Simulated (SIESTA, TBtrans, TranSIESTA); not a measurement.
# Transport through 11 atomic layers of ZnS(001), S-terminated, between Pd(100) leads (relaxed at zero bias, lead layers held)

Which level of theory is enough for the transmission of 11 atomic layers of ZnS(001), S-terminated, between Pd(100) leads (relaxed at zero bias, lead layers held)? The current runs along the third cell vector; the first and last atoms are layers of the leads.

Method: PBE, numerical atomic orbitals (DZP), PseudoDojo norm-conserving files converted to PSML; other levels are named step by step, in the first sound run; inputs show where later runs differ, in SIESTA 5.4.2, TranSIESTA 5.4.2 and TBtrans 5.4.2.

In doubt: a PseudoDojo file used here is known to give poor structures and forces, which bears on pressures, cells, forces and phonons.

### 1. Starting point

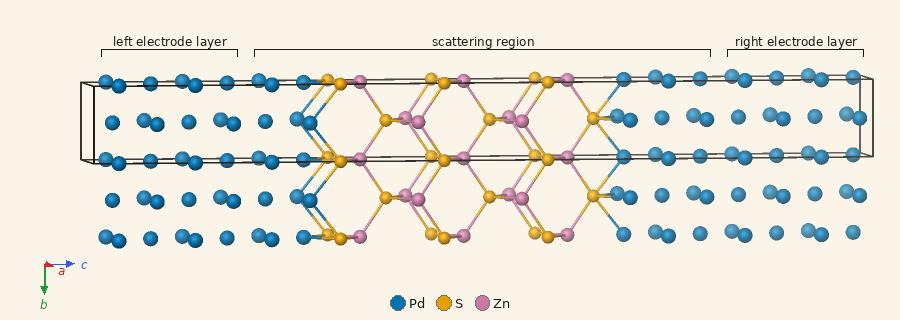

Start, viewed from the side, with the c axis across the page; palladium blue, sulfur orange, zinc pink. 1×2×1 cells are drawn. Some periodic images of atoms are drawn too.

The cell holds 37 atoms: 26 Pd, 6 S and 5 Zn. Its edges and angles: a = 3.940 Å, b = 3.940 Å, c = 40.133 Å, α = 90.0°, β = 90.0°, γ = 90.0°. Regions: left electrode layer, 8 atoms (8 Pd); scattering region, 21 atoms (10 Pd, 6 S and 5 Zn); right electrode layer, 8 atoms (8 Pd). The structure's axis is c.

### 2. Relaxation with the leads held

The cell was put together by a script, and a conductance hangs on how the channel binds, so the channel relaxes first, in a cell of fixed length. The input lists the atoms that are held; the electrode layers are among them, since they must match the electrode run.

Input file RELAX.fdf:

```
SystemLabel RELAX
NumberOfAtoms 37
NumberOfSpecies 3
%block ChemicalSpeciesLabel
  1 46 Pd
  2 16 S
  3 30 Zn
%endblock ChemicalSpeciesLabel
LatticeConstant 1.0 Ang
%block LatticeVectors
  3.940000 0.000000 0.000000
  0.000000 3.940000 0.000000
  0.000000 0.000000 40.133425
%endblock LatticeVectors
AtomicCoordinatesFormat Ang
%block AtomicCoordinatesAndAtomicSpecies
  0.000000 0.000000 0.985000 1
  1.970000 1.970000 0.985000 1
  1.970000 0.000000 2.955000 1
  0.000000 1.970000 2.955000 1
  0.000000 0.000000 4.925000 1
  1.970000 1.970000 4.925000 1
  1.970000 0.000000 6.895000 1
  0.000000 1.970000 6.895000 1
  0.000000 0.000000 8.865000 1
  1.970000 1.970000 8.865000 1
  1.970000 0.000000 10.835000 1
  0.000000 1.970000 10.835000 1
  0.000000 0.000000 12.406464 2
  1.970000 0.000000 13.741514 3
  1.970000 1.970000 15.076564 2
  0.000000 1.970000 16.411613 3
  0.000000 0.000000 17.746663 2
  1.970000 0.000000 19.081713 3
  1.970000 1.970000 20.416762 2
  0.000000 1.970000 21.751812 3
  0.000000 0.000000 23.086862 2
  1.970000 0.000000 24.421911 3
  1.970000 1.970000 25.756961 2
  1.970000 0.000000 27.328425 1
  0.000000 1.970000 27.328425 1
  0.000000 0.000000 29.298425 1
  1.970000 1.970000 29.298425 1
  1.970000 0.000000 31.268425 1
  0.000000 1.970000 31.268425 1
  0.000000 0.000000 33.238425 1
  1.970000 1.970000 33.238425 1
  1.970000 0.000000 35.208425 1
  0.000000 1.970000 35.208425 1
  0.000000 0.000000 37.178425 1
  1.970000 1.970000 37.178425 1
  1.970000 0.000000 39.148425 1
  0.000000 1.970000 39.148425 1
%endblock AtomicCoordinatesAndAtomicSpecies
XC.Functional GGA
XC.Authors PBE
PAO.BasisSize DZP
PAO.EnergyShift 0.01 Ry
PAO.SplitNorm 0.15
Mesh.Cutoff 250 Ry
ElectronicTemperature 800 K
Spin non-polarized
MaxSCFIterations 70
SCF.MustConverge true
SCF.DM.Tolerance 0.001
SCF.H.Tolerance 0.01 eV
SCF.Mixer.Method Pulay
SCF.Mixer.Weight 0.05
SCF.Mixer.History 10
WriteMullikenPop 1
%block kgrid.MonkhorstPack
  5 0 0 0.0
  0 5 0 0.0
  0 0 1 0.0
%endblock kgrid.MonkhorstPack
Diag.ParallelOverK true
MD.TypeOfRun Broyden
MD.Steps 16
MD.MaxForceTol 0.08 eV/Ang
MD.MaxDispl 0.15 Ang
Geometry.Must.Converge false
WriteForces true
WriteMDXmol true
%block Geometry.Constraints
  atom [1 -- 8]
  atom [30 -- 37]
%endblock Geometry.Constraints
```

Started as:

```
$ OMP_NUM_THREADS=1 mpirun -n 4 siesta RELAX.fdf > relax.out
```

Log:

```text
[set-up: chosen lines alone; mixer, timer, moment and ruler lines and repeats of a warning are left out throughout]
                           *  WELCOME TO SIESTA  *
reinit: Reading from file RELAX.fdf
reinit: System Label: RELAX
Semicore shell(s) with  8 electrons included in the valence for Pd
Semicore shell(s) with  8 electrons included in the valence for Zn
%block PAO.Basis                 # Define Basis set
# WARNING: This information might be incomplete!
Pd                    5                    # Species label, number of l-shells
 n=4   0   1                         # n, l, Nzeta
   2.568
   1.000
 n=5   0   2                         # n, l, Nzeta
   7.504      5.540
   1.000      1.000
 n=4   1   1                         # n, l, Nzeta
   2.914
   1.000
 n=5   1   1                         # n, l, Nzeta
   7.504
   1.000
 n=4   2   2                         # n, l, Nzeta
   4.908      3.224
   1.000      1.000
S                     2                    # Species label, number of l-shells
 n=3   0   2                         # n, l, Nzeta
   4.449      3.085
   1.000      1.000
 n=3   1   2 P   1                   # n, l, Nzeta, Polarization, NzetaPol
   5.501      3.851
   1.000      1.000
Zn                    5                    # Species label, number of l-shells
 n=3   0   1                         # n, l, Nzeta
   2.063
   1.000
 n=4   0   2                         # n, l, Nzeta
   5.524      3.917
   1.000      1.000
 n=3   1   1                         # n, l, Nzeta
   2.281
   1.000
 n=4   1   1                         # n, l, Nzeta
   5.524
   1.000
 n=3   2   2                         # n, l, Nzeta
   3.525      2.132
   1.000      1.000
%endblock PAO.Basis
siesta: System type = bulk
initatomlists: Number of atoms, orbitals, and projectors:     37   667   666
redata: Spin configuration                          = none
redata: Mesh Cutoff                                 =   250.0000 Ry
redata: Max. number of SCF Iter                     =       70
Total number of electrons:   604.000000
siesta: k-grid: Number of k-points = 13
  [ 1 -- 8 ]
  [ 30 -- 37 ]
                        Begin Broyden opt. move =      0
Attempting to read DM from file... Failed...
InitMesh: MESH = 40 x 40 x 384 = 614400
InitMesh: Mesh cutoff (required, used) =   250.000   253.018 Ry
[...]
iscf     Eharris(eV)        E_KS(eV)     FreeEng(eV)     dDmax    Ef(eV) dHmax(eV)
   scf:    1   -47035.745570   -99780.502714   -99781.241095  1.264571 -1.277756**********
   scf:    2  2918746.701866   792438.445273   792438.140512120.660924  2.017114**********
   scf:    3  -334396.197216   -99890.407586   -99891.192701113.550055 -1.258620**********
   scf:    4  -116734.628031  -114894.592478  -114895.059847  2.926928 -2.227305850.938102
   scf:    5  -126090.003735  -125988.162731  -125988.990068  6.141352 -3.247062 45.914931
   scf:    6  -121279.602100  -124507.279430  -124507.766161  0.389438 -3.577206276.099712
   scf:    7  -124909.057676  -125031.914375  -125032.465182  0.243656 -3.618430227.640699
   scf:    8  -125419.967501  -126001.443082  -126002.347014  0.362953 -3.531316 52.361429
   scf:    9  -122734.558739  -125103.827916  -125104.374507  0.366810 -3.881047221.904381
   scf:   10  -125340.621604  -125224.294488  -125224.859132  0.018024 -3.907302208.311470
   scf:   11  -126332.696812  -125930.170581  -125930.940364  0.164823 -4.143649 86.082597
   scf:   12  -121799.616965  -124900.555539  -124901.083954  0.345077 -3.885049263.727213
[... 91 or more further cycles, with the geometry moves between them ...]
   scf:    6  -126069.421387  -126068.842069  -126069.708324  0.017255 -4.296581  4.393905
   scf:    7  -126069.096871  -126069.014281  -126069.880241  0.003277 -4.295670  3.382443
   scf:    8  -126069.217773  -126069.127759  -126069.993718  0.001840 -4.291620  2.218733
   scf:    9  -126069.188435  -126069.159506  -126070.025780  0.001146 -4.287562  1.961300
   scf:   10  -126069.231683  -126069.198120  -126070.064779  0.001442 -4.282223  1.490400
   scf:   11  -126069.239583  -126069.220255  -126070.087168  0.001227 -4.276932  1.206110
   scf:   12  -126069.256120  -126069.240283  -126070.107349  0.001053 -4.271922  0.798519
   scf:   13  -126069.256492  -126069.256275  -126070.123581  0.002446 -4.259846  0.045424
   scf:   14  -126069.256350  -126069.256338  -126070.123622  0.000119 -4.259714  0.016826
   scf:   15  -126069.256385  -126069.256363  -126070.123627  0.000048 -4.259616  0.014911
   scf:   16  -126069.256377  -126069.256370  -126070.123631  0.000038 -4.259530  0.011451
   scf:   17  -126069.256412  -126069.256392  -126070.123638  0.000121 -4.259250  0.003609
SCF Convergence by DM+H criterion
max |DM_out - DM_in|         :     0.0001207158
max |H_out - H_in|      (eV) :     0.0036094443
SCF cycle converged after 17 iterations
[...]
siesta: E_KS(eV) =          -126069.2564
[...]
Max    0.056079    constrained
[...]
outcoor: Relaxed atomic coordinates (Ang):
[...]
siesta: Final energy (eV):
siesta:  Band Struct. =  -19741.678064
siesta:       Kinetic =   45360.262695
siesta:       Hartree =  158023.819102
siesta:         Edftu =       0.000000
siesta:       Eso     =       0.000000
siesta:    Ext. field =       0.000000
siesta:         Exch. =  -17484.826714
siesta:         Corr. =   -1054.487762
siesta:     Bulk bias =       0.000000
siesta:   Exch.-corr. =  -18539.314476
siesta:  Ion-electron = -364832.267643
siesta:       Ion-ion =   53918.243930
siesta:       Ekinion =       0.000000
siesta: D3 dispersion =       0.000000
siesta:         Total = -126069.256392
siesta:         Fermi =      -4.259250
[...]
WARNING: BASIS_ENTHALPY and BASIS_HARRIS_ENTHALPY files are deprecated. They will be removed in future releases.
[...]
Job completed
Job completed
```

Elapsed: 10 min, on 4 MPI ranks of Arm Neoverse V2, shared host; peak memory 1.4 GiB.

Step by step:

```
step  energy less that of the first step (eV)
   1                                   0.0000
   2                                  -0.0433
   3                                  -0.1311
   4                                  -0.1403
   5                                  -0.1474
```

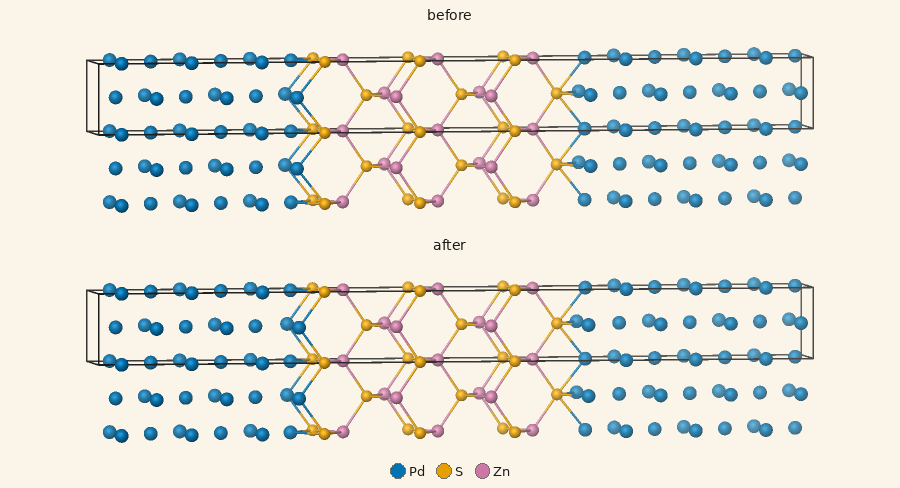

Before and after, at one scale.

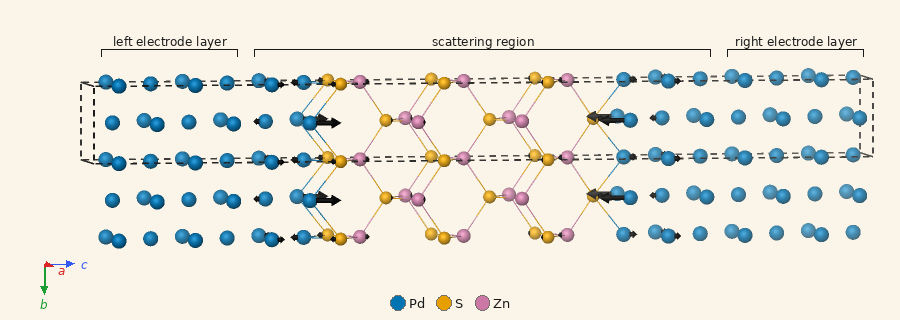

Displacements in the relaxation, exaggerated; the longest in the cell stands for 0.12 Å. 1×2×1 cells are drawn. Some periodic images of atoms are drawn too.

The atoms that moved most (Å):

```
atom     dx     dy      dz  length
Pd12  0.000  0.000   0.117   0.117
Pd25  0.000  0.000  -0.116   0.116
Pd24  0.000  0.000   0.034   0.034
Pd11  0.000  0.000  -0.033   0.033
 Pd9  0.000  0.000   0.032   0.032
Pd26  0.000  0.000   0.031   0.031
Pd27  0.000  0.000  -0.030   0.030
Pd10  0.000  0.000  -0.029   0.029
```

The relaxed structure:

```cif
data_structure
_symmetry_space_group_name_H-M 'P 1'
_symmetry_Int_Tables_number 1
_cell_length_a 3.9400
_cell_length_b 3.9400
_cell_length_c 40.1334
_cell_angle_alpha 90.000
_cell_angle_beta 90.000
_cell_angle_gamma 90.000
_cell_volume 623.02
loop_
_atom_site_label
_atom_site_type_symbol
_atom_site_fract_x
_atom_site_fract_y
_atom_site_fract_z
_atom_site_occupancy
Pd1 Pd 0.00000 0.00000 0.02454 1
Pd2 Pd 0.50000 0.50000 0.02454 1
Pd3 Pd 0.50000 0.00000 0.07363 1
Pd4 Pd 0.00000 0.50000 0.07363 1
Pd5 Pd 0.00000 0.00000 0.12272 1
Pd6 Pd 0.50000 0.50000 0.12272 1
Pd7 Pd 0.50000 0.00000 0.17180 1
Pd8 Pd 0.00000 0.50000 0.17180 1
Pd9 Pd 0.00000 0.00000 0.22168 1
Pd10 Pd 0.50000 0.50000 0.22018 1
Pd11 Pd 0.50000 0.00000 0.26915 1
Pd12 Pd 0.00000 0.50000 0.27289 1
S13 S 0.00000 0.00000 0.30850 1
Zn14 Zn 0.50000 0.00000 0.34286 1
S15 S 0.50000 0.50000 0.37588 1
Zn16 Zn 0.00000 0.50000 0.40912 1
S17 S 0.00000 0.00000 0.44228 1
Zn18 Zn 0.50000 0.00000 0.47548 1
S19 S 0.50000 0.50000 0.50867 1
Zn20 Zn 0.00000 0.50000 0.54184 1
S21 S 0.00000 0.00000 0.57505 1
Zn22 Zn 0.50000 0.00000 0.60809 1
S23 S 0.50000 0.50000 0.64242 1
Pd24 Pd 0.50000 0.00000 0.68180 1
Pd25 Pd 0.00000 0.50000 0.67804 1
Pd26 Pd 0.00000 0.00000 0.73080 1
Pd27 Pd 0.50000 0.50000 0.72927 1
Pd28 Pd 0.50000 0.00000 0.77901 1
Pd29 Pd 0.00000 0.50000 0.77918 1
Pd30 Pd 0.00000 0.00000 0.82820 1
Pd31 Pd 0.50000 0.50000 0.82820 1
Pd32 Pd 0.50000 0.00000 0.87728 1
Pd33 Pd 0.00000 0.50000 0.87728 1
Pd34 Pd 0.00000 0.00000 0.92637 1
Pd35 Pd 0.50000 0.50000 0.92637 1
Pd36 Pd 0.50000 0.00000 0.97546 1
Pd37 Pd 0.00000 0.50000 0.97546 1
```

Numbers from this step:

- free energy: -126070.1236 eV
- Fermi energy: -4.259 eV
- orbitals: 667
- largest force component on a free atom: 0.05608 eV/Å
- geometry steps: 6

The path lists 5 of the run's 6 geometries; the energy of the last one is missing from the table. From the first geometry to the last the energy changes by -0.150 eV.

### 3. Bulk run of the lead

This step: PBE, numerical atomic orbitals (DZP), PseudoDojo norm-conserving files converted to PSML; periodic bulk run (SIESTA 5.4.2).

System of this step: principal layer of the lead. Symmetry: Fm-3m, No. 225, cubic system. Conventional cell: a = 3.940 Å, b = 3.940 Å, c = 3.940 Å, α = 90.00°, β = 90.00°, γ = 90.00°. Nearest to Pd lie 12 Pd at 2.79 Å.

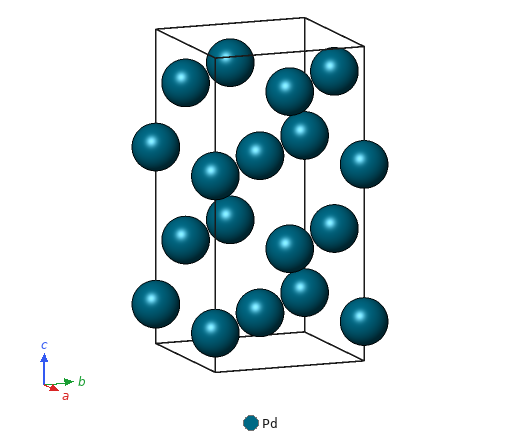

The cell of this step (palladium blue). Some periodic images of atoms are drawn too.

First the electrode alone: a periodic run of one principal layer, saved for the self-energies. Its Fermi level is the reference for all that follows.

Input file ELEC.fdf:

```
SystemLabel ELEC
NumberOfAtoms 8
NumberOfSpecies 3
%block ChemicalSpeciesLabel
  1 46 Pd
  2 16 S
  3 30 Zn
%endblock ChemicalSpeciesLabel
LatticeConstant 1.0 Ang
%block LatticeVectors
  3.940000 0.000000 0.000000
  0.000000 3.940000 0.000000
  0.000000 0.000000 7.880000
%endblock LatticeVectors
AtomicCoordinatesFormat Ang
%block AtomicCoordinatesAndAtomicSpecies
  0.000000 0.000000 0.985000 1
  1.970000 1.970000 0.985000 1
  1.970000 0.000000 2.955000 1
  0.000000 1.970000 2.955000 1
  0.000000 0.000000 4.925000 1
  1.970000 1.970000 4.925000 1
  1.970000 0.000000 6.895000 1
  0.000000 1.970000 6.895000 1
%endblock AtomicCoordinatesAndAtomicSpecies
XC.Functional GGA
XC.Authors PBE
PAO.BasisSize DZP
PAO.EnergyShift 0.01 Ry
PAO.SplitNorm 0.15
Mesh.Cutoff 300 Ry
ElectronicTemperature 300 K
Spin non-polarized
MaxSCFIterations 200
SCF.MustConverge true
SCF.DM.Tolerance 0.0001
SCF.H.Tolerance 0.001 eV
SCF.Mixer.Method Pulay
SCF.Mixer.Weight 0.05
SCF.Mixer.History 10
WriteMullikenPop 1
%block kgrid.MonkhorstPack
  8 0 0 0.0
  0 8 0 0.0
  0 0 12 0.0
%endblock kgrid.MonkhorstPack
Diag.ParallelOverK true
TS.HS.Save true
TS.DE.Save true
```

Started as:

```
$ OMP_NUM_THREADS=1 mpirun -n 4 siesta ELEC.fdf > dzp.lead.out
```

Log:

```text
[set-up: chosen lines alone; mixer, timer, moment and ruler lines and repeats of a warning are left out throughout]
                           *  WELCOME TO SIESTA  *
reinit: Reading from file ELEC.fdf
reinit: System Label: ELEC
Semicore shell(s) with  8 electrons included in the valence for Pd
Semicore shell(s) with  8 electrons included in the valence for Zn
%block PAO.Basis                 # Define Basis set
# WARNING: This information might be incomplete!
Pd                    5                    # Species label, number of l-shells
 n=4   0   1                         # n, l, Nzeta
   2.568
   1.000
 n=5   0   2                         # n, l, Nzeta
   7.504      5.540
   1.000      1.000
 n=4   1   1                         # n, l, Nzeta
   2.914
   1.000
 n=5   1   1                         # n, l, Nzeta
   7.504
   1.000
 n=4   2   2                         # n, l, Nzeta
   4.908      3.224
   1.000      1.000
S                     2                    # Species label, number of l-shells
 n=3   0   2                         # n, l, Nzeta
   4.449      3.085
   1.000      1.000
 n=3   1   2 P   1                   # n, l, Nzeta, Polarization, NzetaPol
   5.501      3.851
   1.000      1.000
Zn                    5                    # Species label, number of l-shells
 n=3   0   1                         # n, l, Nzeta
   2.063
   1.000
 n=4   0   2                         # n, l, Nzeta
   5.524      3.917
   1.000      1.000
 n=3   1   1                         # n, l, Nzeta
   2.281
   1.000
 n=4   1   1                         # n, l, Nzeta
   5.524
   1.000
 n=3   2   2                         # n, l, Nzeta
   3.525      2.132
   1.000      1.000
%endblock PAO.Basis
siesta: System type = bulk
initatomlists: Number of atoms, orbitals, and projectors:      8   152   144
redata: Spin configuration                          = none
redata: Mesh Cutoff                                 =   300.0000 Ry
redata: Max. number of SCF Iter                     =      200
Total number of electrons:   144.000000
siesta: k-grid: Number of k-points = 424
Attempting to read DM from file... Failed...
InitMesh: MESH = 48 x 48 x 90 = 207360
InitMesh: Mesh cutoff (required, used) =   300.000   360.524 Ry
[...]
iscf     Eharris(eV)        E_KS(eV)     FreeEng(eV)     dDmax    Ef(eV) dHmax(eV)
   scf:    1   -29450.066745   -29485.292289   -29485.331885  0.466571 -4.824968  2.659064
   scf:    2   -29486.029108   -29485.668582   -29485.708199  0.018758 -4.911695  2.321378
   scf:    3   -29487.309479   -29486.851105   -29486.894308  0.125806 -5.512921  0.027051
   scf:    4   -29486.844147   -29486.848242   -29486.892102  0.005801 -5.543916  0.088212
   scf:    5   -29486.850481   -29486.850116   -29486.894755  0.006351 -5.534620  0.002425
   scf:    6   -29486.848281   -29486.849373   -29486.894194  0.002843 -5.549142  0.050518
   scf:    7   -29486.850560   -29486.850156   -29486.894755  0.002949 -5.534422  0.003205
   scf:    8   -29486.850127   -29486.850142   -29486.894756  0.000171 -5.535401  0.000379
mix: Pulay -- inversion failed, > SVD [rank/size] 4 / 7
   scf:    9   -29486.850152   -29486.850147   -29486.894757  0.000037 -5.535517  0.000171
SCF Convergence by DM+H criterion
max |DM_out - DM_in|         :     0.0000367666
max |H_out - H_in|      (eV) :     0.0001705789
SCF cycle converged after 9 iterations
[...]
siesta: E_KS(eV) =           -29486.8501
[...]
Max    0.006461    constrained
[...]
siesta: Final energy (eV):
siesta:  Band Struct. =   -4726.571936
siesta:       Kinetic =    9874.526635
siesta:       Hartree =    5747.681278
siesta:         Edftu =       0.000000
siesta:       Eso     =       0.000000
siesta:    Ext. field =       0.000000
siesta:         Exch. =   -4340.853594
siesta:         Corr. =    -261.008606
siesta:     Bulk bias =       0.000000
siesta:   Exch.-corr. =   -4601.862201
siesta:  Ion-electron =  -22291.705460
siesta:       Ion-ion =  -18215.490399
siesta:       Ekinion =       0.000000
siesta: D3 dispersion =       0.000000
siesta:         Total =  -29486.850147
siesta:         Fermi =      -5.535517
[...]
WARNING: BASIS_ENTHALPY and BASIS_HARRIS_ENTHALPY files are deprecated. They will be removed in future releases.
[...]
Mulliken Atomic Populations:
Atom #   charge [q] valence [e]  Species
     1     0.000000   18.000000  Pd
     2     0.000000   18.000000  Pd
     3     0.000000   18.000000  Pd
     4     0.000000   18.000000  Pd
     5    -0.000000   18.000000  Pd
     6    -0.000000   18.000000  Pd
     7    -0.000000   18.000000  Pd
     8    -0.000000   18.000000  Pd
--------------------
 Total    -0.000000
[...]
Job completed
Job completed
```

The job ended after 25 s (4 MPI ranks; peak memory 0.88 GiB).

This step gave:

```
free energy                                    : -29486.8948 eV
Fermi energy                                   : -5.536 eV
orbitals                                       : 152
largest coupling past the next principal layer : 0 eV
```

SIESTA lists orbital radii in bohr. The longest on the lead's atoms, 7.50 bohr, is 3.97 Å, so two such orbitals overlap up to 7.94 Å; the nearest atoms of layers two apart are 10.05 Å apart. The projectors of the pseudopotentials let the Hamiltonian reach a little farther than the overlap.

A principal layer may touch only the next one. The stored Hamiltonian has no element past the next layer.

(Continued in part 2 of 4.)

[Logs are printed without paths, hosts, clocks, repeated set-up lines and the standing remarks that a program may print on its own settings, such as how far it seeks lower states.]

[Hosts, paths, dates, database ids (printed as entryN), source tags and the programs' standing remarks are cut or masked in the printed files.]

[The hand estimate by Mott's formula is printed only where it lies within 25 % of the full integral.]
